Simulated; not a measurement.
# HfTe2 monolayer (2H) under biaxial strain in the plane of the sheet

Aim: how do the optical modes of HfTe2 monolayer (2H) shift and split under this strain?

Calculated with an electronic-structure code; DFT LDA, scalar-relativistic, plane waves, PAW; PAW set soft_1.

## 1. Set-up

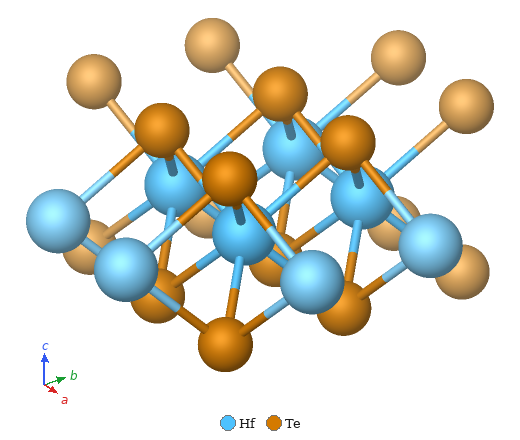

The starting structure, seen slightly off an axis (hafnium blue, tellurium orange). 2×2×1 cells are drawn. Some periodic images of atoms are drawn too.

The cell holds 3 atoms: 1 Hf and 2 Te. Its edges and angles: a = 3.950 Å, b = 3.950 Å, c = 31.000 Å, α = 90.0°, β = 90.0°, γ = 120.0°. Vacuum lies along c. The height across the vacuum is the one that the program set for its solve, not the one typed.

## 2. Bringing the structure to rest

The cell and atoms are relaxed, since residual forces and stress would shift the frequencies. The program lengthens the typed cell of 20.0 Å along the normal to 31.0 Å, as its cut-off of the electrostatics needs, and moves no atom.

Contents of input.yaml:

```yaml
crystal:
  lattice:
    - [3.95, 0.0, 0.0]
    - [-1.975, 3.4208, 0.0]
    - [0.0, 0.0, 20.0]
  atoms:
    - { symbol: Hf, position: [0.333333, 0.666667, 0.5] }
    - { symbol: Te, position: [0.666667, 0.333333, 0.59] }
    - { symbol: Te, position: [0.666667, 0.333333, 0.41] }
  periodic: [true, true, false]
kpoints:
  mp_grid: { grid: [12, 12, 1] }
hamiltonian:
  xc: lda
  pseudopotentials: { kind: paw, paw: { folder: soft_1 }, xc_functional: pbe }
scf:
  occupations: { method: gaussian, width: 0.02 }
output:
  forces: true
  stress: true
  eigenvalues: true
  write_density: true
  write_potential: true
  elf: true
  volumetric_format: npy
relax:
  adjacent_minimum: "off"
  f_tol: 0.005
  max_steps: 80
  cell: { stress_2d_tol: 0.02 }
```

The run is started by

```sh
> dft run input.yaml --threads 4 --pin off --max-ram 16384MiB --backend cpu --events-out ev --progress --plain --runs-dir out
```

Numbers of over 12 decimals in the logs are rounded to 6 here.

Output:

```text
Warning: crystal.periodic: the lattice vector that does not repeat stood 0.000° off the slab's normal, 20.000 Å along it as the deck builds it. The run solves the slab on a vector along the normal, 31.000 Å long, with every atom where it was (on the deck's vector they left 16.40 Å outside them, and the widest stretch free of ions among them is 1.80 Å). A fractional position that the run reports is one of the run's ce [...]
Warning: the atoms were moved onto the symmetric positions of the space group found under crystal.symmetry.tolerance 1.0e-5 (fractional; no operation is sought that the atoms, as they stand in a round, miss by more than twice it, and no atom is moved by as much as it), and the run uses the moved positions. Before a round's move an operation carried an atom to 5.27e-6 Å from where it should land, the largest such dist [...]
crystal.periodic: the lattice vector that does not repeat stood 0.000° off the slab's normal, 20.000 Å along it as the deck builds it. The run solves the slab on a vector along the normal, 31.000 Å long, with every atom where it was (on the deck's vector they left 16.40 Å outside them, and the widest stretch free of ions among them is 1.80 Å). A fractional position that the run reports is one of the run's cell, which [...]
Engine: dft, aarch64-unknown-linux-gnu
Pseudopotentials: kind: paw
Pseudopotential: Hf, paw, valence charge 26, recommended cutoff 420 eV (normal), soft_1/Hf.paw
Pseudopotential: Te, paw, valence charge 16, recommended cutoff 420 eV (normal), soft_1/Te.paw
Functional definition: SPW92
  exchange = slater_x
  correlation = pw_c
Crystal: 3 atoms, lattice volume = 418.877 Å³
Basis set: ecut = 420 eV, 8287 PW (Γ)
Bands: 35, of which v1, the nominal top of the filled ones, is band 29 counted from 1 (28 counted from 0)
Symmetry: 12 space group operations
Space group: P-6m2 (ITA 187), of the structure as read, at distance tolerance 7.5e-5 Å
k-points: 19 of 144 (time reversal used)
Non-local potential: Hf, projectors of the file, l = 0: 3, l = 1: 2, l = 2: 2, l = 3: 3
Non-local potential: Te, projectors of the file, l = 0: 2, l = 1: 2, l = 2: 2, l = 3: 1
PAW form: soft (Blöchl's): semilocal exchange-correlation on the pseudo side does not see the compensation charge
PAW frozen core: Hf, regenerated for the run's functional, and the local potential with it (the file was generated under x = pbe(κ = 0.804, μ = 0.219515), c = pbe(β = 0.066725))
PAW frozen core: Te, regenerated for the run's functional, and the local potential with it (the file was generated under x = pbe(κ = 0.804, μ = 0.219515), c = pbe(β = 0.066725))
PAW one-centre angular grid: Hf, 590 points (default); XC on 64 Gauss nodes
PAW one-centre angular grid: Te, 590 points (default); XC on 64 Gauss nodes
Initial density: superposition of atomic densities (neutral atoms: chi_scale 0, normalization atom)
Initial wavefunctions: pseudopotential atomic-orbital guess
Functional: x = slater, c = lda
iter 1 solved again at ethr=2.30e-3 eV; its pass at ethr=3.10e-3 eV (dr2=1.33e0 eV) is discarded
SCF iter   1: F=—  HF=-29134.143175 eV  |F-HF|=—  |Δ(HF+E_count)|=         —  Δρ=1.43e-2  dr2=1.32e0  ethr=2.30e-3  ⟨swp⟩=1.2  Hψ=4987  notcnv=0
preconditioner: auto → Resta (q_TF=auto, 1.962 Å⁻¹)  ε∞=1.8  [insulator: Δε(μ)=0.796 eV  Ē_g=11.014 eV  σ=0.020 eV  W_gap=1.00  n_scr=60 (ndim 8)  ℏωp=9.9 eV  f_vac=0.752  D(μ)=0.00/eV (n_scr^D=0)  ε∞_Penn≈1.8  vacuum switching on, ρ_ref=8.8e-3 e/Å³]
SCF iter   2: F=—  HF=-29133.816253 eV  |F-HF|=—  |Δ(HF+E_count)|=   3.27e-1  Δρ=6.68e-3  dr2=3.30e-1  ethr=2.28e-3  ⟨swp⟩=4.2  Hψ=1297  notcnv=0
SCF iter   3: F=—  HF=-29133.793003 eV  |F-HF|=—  |Δ(HF+E_count)|=   2.32e-2  Δρ=4.39e-3  dr2=2.58e-1  ethr=5.69e-4  ⟨swp⟩=5.3  Hψ=1709  notcnv=0  defer=3
SCF iter   4: F=—  HF=-29133.750448 eV  |F-HF|=—  |Δ(HF+E_count)|=   4.26e-2  Δρ=1.44e-3  dr2=7.03e-3  ethr=4.45e-4  ⟨swp⟩=3.9  Hψ=1090  notcnv=0  defer=17
SCF iter   5: F=—  HF=-29133.750297 eV  |F-HF|=—  |Δ(HF+E_count)|=   1.51e-4  Δρ=3.90e-4  dr2=3.47e-4  ethr=1.21e-5  ⟨swp⟩=3.4  Hψ=1479  notcnv=0  defer=22
SCF iter   6: F=—  HF=-29133.750270 eV  |F-HF|=—  |Δ(HF+E_count)|=   2.68e-5  Δρ=1.21e-4  dr2=3.22e-5  ethr=5.99e-7  ⟨swp⟩=3.5  Hψ=1458  notcnv=0  defer=22
SCF iter   7: F=—  HF=-29133.750353 eV  |F-HF|=—  |Δ(HF+E_count)|=   8.30e-5  Δρ=4.90e-5  dr2=8.63e-6  ethr=5.55e-8  ⟨swp⟩=2.9  Hψ=1453  notcnv=0  defer=22
SCF iter   8: F=—  HF=-29133.750347 eV  |F-HF|=—  |Δ(HF+E_count)|=   6.76e-6  Δρ=1.62e-5  dr2=9.42e-7  ethr=1.49e-8  ⟨swp⟩=2.8  Hψ=1374  notcnv=0  defer=22
SCF iter   9: F=-29133.750346 eV  HF=-29133.750346 eV  |F-HF|=3.32e-8  |Δ(HF+E_count)|=   4.04e-7  Δρ=5.01e-6  dr2=6.61e-8  ethr=1.72e-10  ⟨swp⟩=22.1  Hψ=7882  notcnv=0
SCF 1 converged in 9 iterations: F = -29133.750346 eV  dr2 = 6.61e-8
  greatest PAW one-centre occupation: 0.999 electrons in one spin orbital (limit 2), on the Te atom at site 2 (counted from 0), in its partial waves of l = 2
relax step   1: F+E_penalty+E_count = -29133.75034628 eV  Δ(F+E_penalty+E_count) = +0.000e0 eV  max|allowed force component| = 1.133e-1 eV/Å  Δτ_max = 0.0000 Å  P = -3.124 N/m  Ω = 418.877 Å³  fix = [c, alpha, beta]  reactions: c -0.000 N/m  (9 SCF iters, dr2 threshold 1.00e-7 eV, accepted)
Crystal: 3 atoms, lattice volume = 389.078 Å³
Basis set: ecut = 420 eV, 7615 PW (Γ)
Initial density: handed on by an earlier stage of this run
Initial wavefunctions: those handed on with the density
iter 1 solved again at ethr=1.90e-4 eV; its pass at ethr=3.10e-3 eV (dr2=1.10e-1 eV) is discarded
SCF iter   1: F=—  HF=-29133.867914 eV  |F-HF|=—  |Δ(HF+E_count)|=         —  Δρ=2.12e-3  dr2=1.14e-1  ethr=1.90e-4  ⟨swp⟩=3.6  Hψ=4704  notcnv=0
preconditioner: auto → Resta (q_TF=auto, 1.987 Å⁻¹)  ε∞=1.8  [insulator: Δε(μ)=0.088 eV  Ē_g=11.314 eV  σ=0.020 eV  W_gap=1.00  n_scr=48 (ndim 8)  ℏωp=10.3 eV  f_vac=0.754  D(μ)=0.02/eV (n_scr^D=0)  ε∞_Penn≈1.8  vacuum switching on, ρ_ref=9.3e-3 e/Å³]
SCF iter   2: F=—  HF=-29133.867318 eV  |F-HF|=—  |Δ(HF+E_count)|=   5.96e-4  Δρ=2.39e-3  dr2=1.15e-1  ethr=1.90e-4  ⟨swp⟩=5.1  Hψ=1423  notcnv=0
SCF iter   3: F=—  HF=-29133.850313 eV  |F-HF|=—  |Δ(HF+E_count)|=   1.70e-2  Δρ=5.98e-4  dr2=1.50e-3  ethr=1.90e-4  ⟨swp⟩=3.8  Hψ=1053  notcnv=0  defer=1
SCF iter   4: F=—  HF=-29133.849917 eV  |F-HF|=—  |Δ(HF+E_count)|=   3.96e-4  Δρ=1.67e-4  dr2=7.44e-5  ethr=2.58e-6  ⟨swp⟩=3.6  Hψ=1551  notcnv=0  defer=1
SCF iter   5: F=—  HF=-29133.849944 eV  |F-HF|=—  |Δ(HF+E_count)|=   2.65e-5  Δρ=9.16e-5  dr2=2.23e-5  ethr=1.28e-7  ⟨swp⟩=2.9  Hψ=1414  notcnv=0  defer=1
[...]
iter 1 solved again at ethr=1.36e-5 eV; its pass at ethr=3.10e-3 eV (dr2=7.89e-3 eV) is discarded
SCF iter   1: F=—  HF=-29133.845064 eV  |F-HF|=—  |Δ(HF+E_count)|=         —  Δρ=8.48e-4  dr2=8.62e-3  ethr=1.36e-5  ⟨swp⟩=4.0  Hψ=3867  notcnv=0
preconditioner: auto → Resta (q_TF=auto, 1.987 Å⁻¹)  ε∞=1.8  [insulator: Δε(μ)=0.150 eV  Ē_g=11.340 eV  σ=0.020 eV  W_gap=1.00  n_scr=48 (ndim 8)  ℏωp=10.3 eV  f_vac=0.757  D(μ)=0.00/eV (n_scr^D=0)  ε∞_Penn≈1.8  vacuum switching on, ρ_ref=9.3e-3 e/Å³]
SCF iter   2: F=—  HF=-29133.844885 eV  |F-HF|=—  |Δ(HF+E_count)|=   1.79e-4  Δρ=6.09e-4  dr2=8.18e-3  ethr=1.36e-5  ⟨swp⟩=4.2  Hψ=1236  notcnv=0
SCF iter   3: F=—  HF=-29133.843650 eV  |F-HF|=—  |Δ(HF+E_count)|=   1.23e-3  Δρ=2.44e-4  dr2=2.06e-4  ethr=1.36e-5  ⟨swp⟩=3.0  Hψ=1072  notcnv=0
SCF iter   4: F=—  HF=-29133.843676 eV  |F-HF|=—  |Δ(HF+E_count)|=   2.54e-5  Δρ=7.06e-5  dr2=1.25e-5  ethr=3.56e-7  ⟨swp⟩=3.8  Hψ=1526  notcnv=0
SCF iter   5: F=—  HF=-29133.843664 eV  |F-HF|=—  |Δ(HF+E_count)|=   1.15e-5  Δρ=3.09e-5  dr2=2.39e-6  ethr=2.15e-8  ⟨swp⟩=2.7  Hψ=1391  notcnv=0
iter 6 did not close the SCF: its close was put off until two iterations running show no level that it waits for move by more than its bar (scf_convergence_deferred on its scf_iter line)
SCF iter   6: F=-29133.843663 eV  HF=-29133.843664 eV  |F-HF|=1.43e-7  |Δ(HF+E_count)|=   6.58e-7  Δρ=6.13e-6  dr2=1.70e-7  ethr=5.17e-10  ⟨swp⟩=17.6  Hψ=7980  notcnv=0
SCF iter   7: F=-29133.843664 eV  HF=-29133.843664 eV  |F-HF|=3.64e-11  |Δ(HF+E_count)|=   3.95e-8  Δρ=2.12e-6  dr2=1.31e-8  ethr=2.92e-10  ⟨swp⟩=12.1  Hψ=6356  notcnv=0
SCF 3 converged in 7 iterations: F = -29133.843664 eV  dr2 = 1.31e-8
relax step   3: F+E_penalty+E_count = -29133.84366355 eV  Δ(F+E_penalty+E_count) = +6.278e-3 eV  max|allowed force component| = 2.954e-1 eV/Å  Δτ_max = 0.0296 Å  P = +0.409 N/m  Ω = 388.191 Å³  energy of the carried Pulay correction = +1.781e-3 eV  fix = [c, alpha, beta]  (7 SCF iters, dr2 threshold 3.00e-7 eV, rejected (line search))
[...]
relax step   4: F+E_penalty+E_count = -29133.85068085 eV  Δ(F+E_penalty+E_count) = -7.389e-4 eV  max|allowed force component| = 2.435e-3 eV/Å  Δτ_max = 0.0053 Å  P = +0.003 N/m  Ω = 388.057 Å³  energy of the carried Pulay correction = +1.789e-3 eV  fix = [c, alpha, beta]  reactions: c +0.000 N/m  (11 SCF iters, accepted)
Initial wavefunctions: pseudopotential atomic-orbital guess (no wavefunctions were taken with the density)
iter 1 solved again at ethr=3.65e-7 eV; its pass at ethr=3.10e-3 eV (dr2=2.12e-4 eV) is discarded
SCF iter   1: F=—  HF=-29133.848953 eV  |F-HF|=—  |Δ(HF+E_count)|=         —  Δρ=4.45e-5  dr2=1.61e-6  ethr=3.65e-7  ⟨swp⟩=6.9  Hψ=7118  notcnv=0
preconditioner: auto → Resta (q_TF=auto, 1.988 Å⁻¹)  ε∞=1.8  [insulator: Δε(μ)=0.109 eV  Ē_g=11.305 eV  σ=0.020 eV  W_gap=1.00  n_scr=48 (ndim 8)  ℏωp=10.3 eV  f_vac=0.755  D(μ)=0.00/eV (n_scr^D=0)  ε∞_Penn≈1.8  vacuum switching on, ρ_ref=9.3e-3 e/Å³]
SCF iter   2: F=—  HF=-29133.849032 eV  |F-HF|=—  |Δ(HF+E_count)|=   7.93e-5  Δρ=2.39e-5  dr2=7.69e-7  ethr=2.77e-9  ⟨swp⟩=4.1  Hψ=1845  notcnv=0
SCF iter   3: F=—  HF=-29133.849032 eV  |F-HF|=—  |Δ(HF+E_count)|=   6.90e-8  Δρ=1.12e-5  dr2=2.31e-7  ethr=1.33e-9  ⟨swp⟩=2.6  Hψ=1324  notcnv=0
SCF iter   4: F=—  HF=-29133.849032 eV  |F-HF|=—  |Δ(HF+E_count)|=   3.42e-8  Δρ=5.89e-6  dr2=2.17e-7  ethr=3.99e-10  ⟨swp⟩=3.4  Hψ=1212  notcnv=0
SCF iter   5: F=—  HF=-29133.849032 eV  |F-HF|=—  |Δ(HF+E_count)|=   2.24e-8  Δρ=2.00e-6  dr2=8.12e-9  ethr=3.74e-10  ⟨swp⟩=2.2  Hψ=787  notcnv=0
SCF iter   6: F=—  HF=-29133.849032 eV  |F-HF|=—  |Δ(HF+E_count)|=   3.00e-9  Δρ=4.26e-7  dr2=4.18e-10  ethr=1.40e-11  ⟨swp⟩=3.3  Hψ=1485  notcnv=0
SCF iter   7: F=—  HF=-29133.849032 eV  |F-HF|=—  |Δ(HF+E_count)|=  2.33e-10  Δρ=1.36e-7  dr2=2.46e-11  ethr=1.00e-12  ⟨swp⟩=3.1  Hψ=1498  notcnv=0
SCF iter   8: F=—  HF=-29133.849032 eV  |F-HF|=—  |Δ(HF+E_count)|=  3.64e-11  Δρ=3.16e-8  dr2=2.80e-12  ethr=1.00e-12  ⟨swp⟩=1.5  Hψ=718  notcnv=0
SCF iter   9: F=-29133.849032 eV  HF=-29133.849032 eV  |F-HF|=1.09e-11  |Δ(HF+E_count)|=  2.55e-11  Δρ=4.22e-9  dr2=6.30e-14  ethr=1.00e-12  ⟨swp⟩=11.7  Hψ=4731  notcnv=0
SCF 5 converged in 9 iterations: F = -29133.849032 eV  dr2 = 6.30e-14
relax step   5: F+E_penalty+E_count = -29133.84903180 eV  Δ(F+E_penalty+E_count) = +1.649e-3 eV  max|allowed force component| = 1.993e-3 eV/Å  Δτ_max = 0.0000 Å  P = -0.003 N/m  Ω = 388.057 Å³  fix = [c, alpha, beta]  reactions: c -0.000 N/m  stress off target by 2.76e-3 N/m on what of the cell is left free  SCF on the basis re-selected at this cell (its energy is not comparable with the rows above)  (9 SCF iters)
basis re-selected at this cell: Δ(F+E_penalty+E_count) = +1.649e-3 eV, ΔP = -0.006 N/m vs the last step (what re-selecting the basis moved, of the pressure what is left beyond the Pulay correction that the steps carried, after the strain that the cell walked since its last selection, with what the two solves' SCF thresholds leave and, on support functions, any second-order correction that the steps lacked; it is no m [...]
WARN: The output density's exchange-correlation potential varies sharply where the density is thin. Do not read a vacuum level from v_tot or v_xc, or from such a field of the output density. On a cell that repeats whose density bears no net charge and no dipole along the vacuum's axis use v_es (v_loc + v_h of the components); under efield.dipole_correction with no amplitude use v_es + v_field, which holds any externa [...]
SCF converged after 9 iterations
Free energy (F): -29133.849032 eV
Harris-Foulkes:  -29133.849032 eV  (|F-HF|=1.09e-11)
Internal energy: -29133.849031 eV  (E = F + TS)
E sigma→0 (E₀):  -29133.849032 eV
Entropy (-TS):   -0.000000 eV (-0.000 meV/atom)
Fermi energy:    -5.479213 eV
--- Per-component energies (eV) ---
  E_band       = -1582.685525
  E_kinetic    = 756.534746
  E_local      = -158378.979770  (includes V_loc(G=0)·N_el)
  E_nonlocal   = 218.071053
  E_hartree    = 78574.188243
  E_xc         = -507.722642
  E_vxc        = -459.405671  (∫ρ·V_xc dr)
  E_paw        = -16494.434699  (= ΣΔE_a)
  E_vpaw       = -867.282602  (= ΣTr[D̂ρ^β])
  E_aug_tail   = 0.000265  (compensation charges beyond the density's cutoff)
  E_ewald      = 66694.679400
  E_core_change = 3.814372  (= ΣΔE_core)
  E_smearing   = -0.000000  (= −TS)
  E_closure    = -0.000000  (closes the sum)
  Σ components = -29133.849032   (vs F -29133.849032, Δ=0.00e0)
--- Forces (eV/Å), atoms counted from 1 ---
  atom   1  Hf     0.00000000     0.00000000     0.00000000
  atom   2  Te    -0.00000000     0.00000000    -0.00199290
  atom   3  Te     0.00000000     0.00000000     0.00199290
  max |Σ_I F_I| component: 3.47e-16 eV/Å
--- 2D stress c σ (N/m, compression-positive) ---
       -0.002757       0.000000       0.000000
        0.000000      -0.002757       0.000000
        0.000000       0.000000      -0.000000
  P = ½ c Tr σ = -0.0028 N/m
--- Band table (eV; the first three rows and the last of 19) ---
  k-point 0: bands = [... 25 lower, -6.5182, -6.5182, -5.5319, -5.5319, -4.3120, -2.0736, -2.0736, -1.9077, ... 2 higher]
  k-point 1: bands = [... 25 lower, -6.6422, -6.4662, -5.6864, -5.6707, -4.3592, -2.2530, -2.2262, -2.0123, ... 2 higher]
  k-point 2: bands = [... 25 lower, -6.9878, -6.3282, -6.0442, -5.9894, -4.5760, -2.6009, -2.2960, -2.2306, ... 2 higher]
  k-point 18: bands = [... 25 lower, -8.6378, -7.9923, -7.7425, -6.3965, -4.2971, -3.2542, -1.8565, -1.3648, ... 2 higher]
--- Relaxed structure (4 steps of the walk, 3 accepted, 1 SCFs on fresh bases) ---
  F+E_penalty+E_count = -29133.84903180 eV   max|allowed force component| = 1.993e-3 eV/Å   (the final SCF, on the basis selected at the relaxed cell)
  cell:  # Å, volume = 388.0574 Å³
    - [3.801910, 0, 0]
    - [-1.900955, 3.292551, 0]
    - [0, 0, 31.0]
  atoms:
    - { symbol: Hf, position: [0.333333, 0.666667, 0.322581] }
    - { symbol: Te, position: [0.666667, 0.333333, 0.381628] }
    - { symbol: Te, position: [0.666667, 0.333333, 0.263534] }
```

Elapsed: 38 s, on 4 threads of Arm Neoverse V2, shared host; peak memory 0.79 GiB.

Relaxation path:

| step | energy less that of the first step (eV) | largest force component (eV/Å) | volume (Å³) |
| --- | --- | --- | --- |
| 1 | 0.0000 | 0.1133 | 418.88 |
| 2 | -0.0996 | 0.0826 | 389.08 |
| 3 | -0.0933 | 0.2954 | 388.19 |
| 4 | -0.1003 | 0.0024 | 388.06 |
| 5* | -0.0987 | 0.0020 | 388.06 |

Relaxation steps marked * repeat the geometry before them on a plane-wave basis chosen anew for their cell, so energy and pressure can jump there. Relaxation step 3 was tried and not accepted.

The run keeps the 12 symmetry operations that it works with, so distortions that break them were not tested.

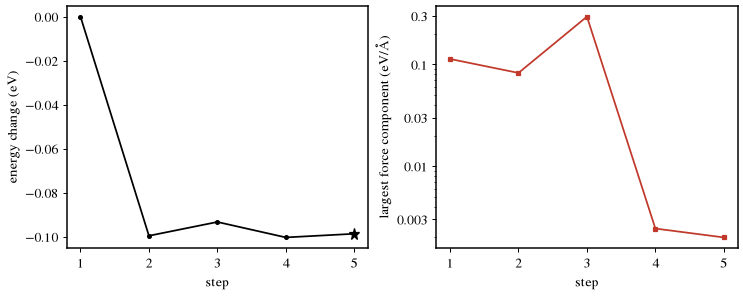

Energy and largest force along the relaxation. Stars mark steps on a basis chosen anew.

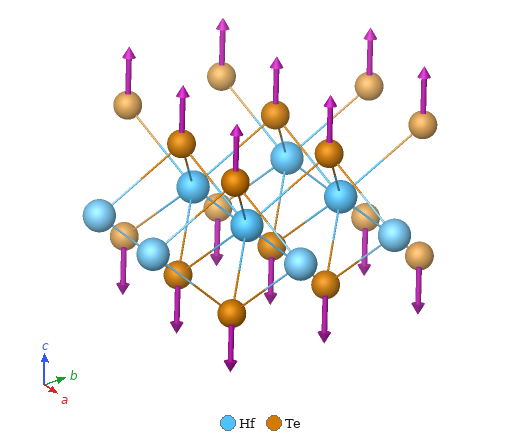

Displacements in the relaxation, exaggerated, measured against the changing cell; the longest in the cell stands for 0.03 Å. 2×2×1 cells are drawn. Some periodic images of atoms are drawn too.

| cell as run | before | after | change |
| --- | --- | --- | --- |
| a (Å) | 3.950 | 3.802 | -3.7 % |
| b (Å) | 3.950 | 3.802 | -3.7 % |

The atoms that moved most (Å, along periodic axes as changes of fractional coordinates times the final cell, across vacuum about the mean position):

| atom | dx | dy | dz | length |
| --- | --- | --- | --- | --- |
| Te2 | 0.000 | 0.000 | 0.030 | 0.030 |
| Te3 | 0.000 | 0.000 | -0.030 | 0.030 |

The relaxed structure:

```
Hf Te
1.0
     3.80191    0.00000    0.00000
    -1.90095    3.29255    0.00000
     0.00000    0.00000   31.00000
Hf Te
1 2
Direct
  0.33333 0.66667 0.32258
  0.66667 0.33333 0.38163
  0.66667 0.33333 0.26353
```

Numbers from this step:

- gap on the k-mesh: 0.1092 eV
- area per atom: 4.173 Å²

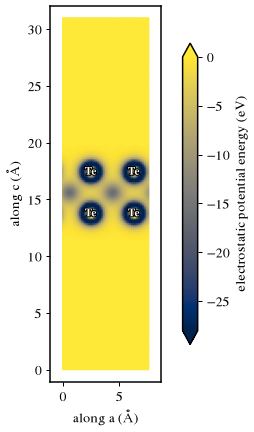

Electrostatic potential energy in the ac plane at fractional y = 0.333, with atoms of Te within 0.2 Å of it. With pseudopotentials it is smooth inside the atoms' cores, unlike the true potential.

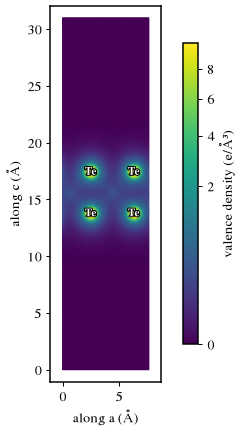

Valence density in the ac plane at fractional y = 0.333, with atoms of Te within 0.2 Å of it. It is the smooth field of the valence electrons, not physical close to the nuclei. The colour scale is stretched toward low values.

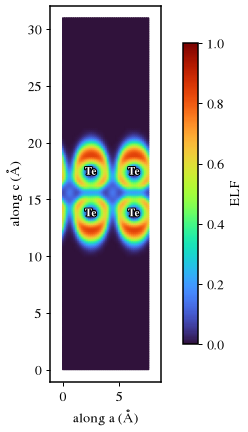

ELF in the ac plane at fractional y = 0.333, with atoms of Te within 0.2 Å of it. It is the smooth field of the valence electrons, not physical close to the nuclei.

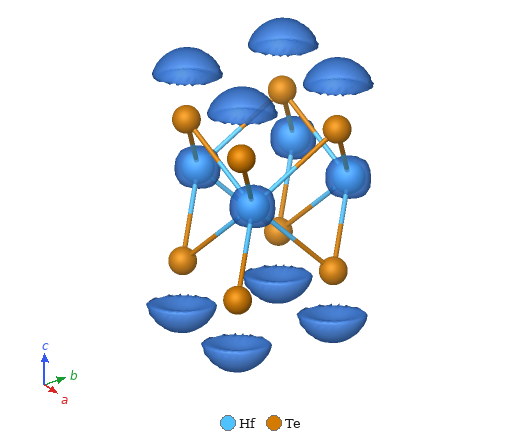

Surface of ELF = 0.78. 2×2×1 cells are drawn.

The relaxation ends with a largest force component of 0.0020 eV/Å.

(Continued in part 2 of 3.)

[Logs are printed without paths, hosts, clocks, repeated set-up lines and the standing remarks that a program may print on its own settings, such as how far it seeks lower states.]

[Hosts, paths, dates, database ids (printed as entryN), source tags and the programs' standing remarks are cut or masked in the printed files.]
